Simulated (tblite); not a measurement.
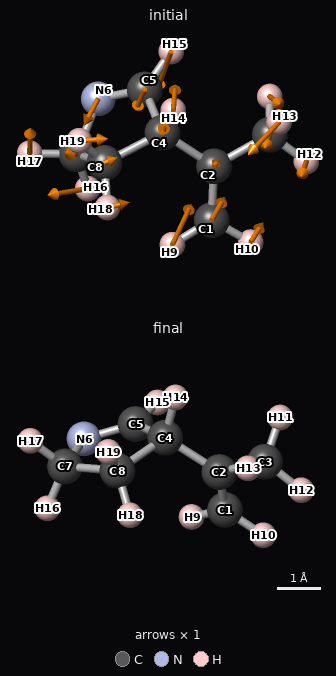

The structure of C7H11N before (top) and after (bottom) a relaxation, at one scale. The orange arrows give the displacements, at their true length.

Style: ball-and-stick. Shown face on.

All numbers below come from tblite 0.8.0, GFN2-xTB geometry optimisation, gas phase. 

Describe what moved and what it gained.

The largest moves after the best rigid fit, 1.70 Å, are those of H9 and H15. Largest moves by element: H 1.70 Å, C 0.94 Å, N 0.74 Å. Some distances before and after: C5–N6 1.296 → 1.256 Å, N6–C7 1.479 → 1.441 Å, C7–C8 1.523 → 1.549 Å, C1–H10 1.096 → 1.077 Å. Bond angles that change, for instance: C2–C4–C8 119.8° → 113.2°, C5–N6–C7 104.9° → 110.3°, C4–C8–H18 114.5° → 110.4°. Groups turn about C2–C4 by about 75°, C7–C8 by about 40°, C4–C8 by about 35°. After 141 geometry steps the energy has fallen by 25.3 kJ/mol.

Cost: the GFN2-xTB geometry optimisation behind this (19 atoms in its input) needed 0.69 s of wall time on one thread of Arm Neoverse V2, with a peak memory of 0.18 GiB. The host was shared with other jobs.
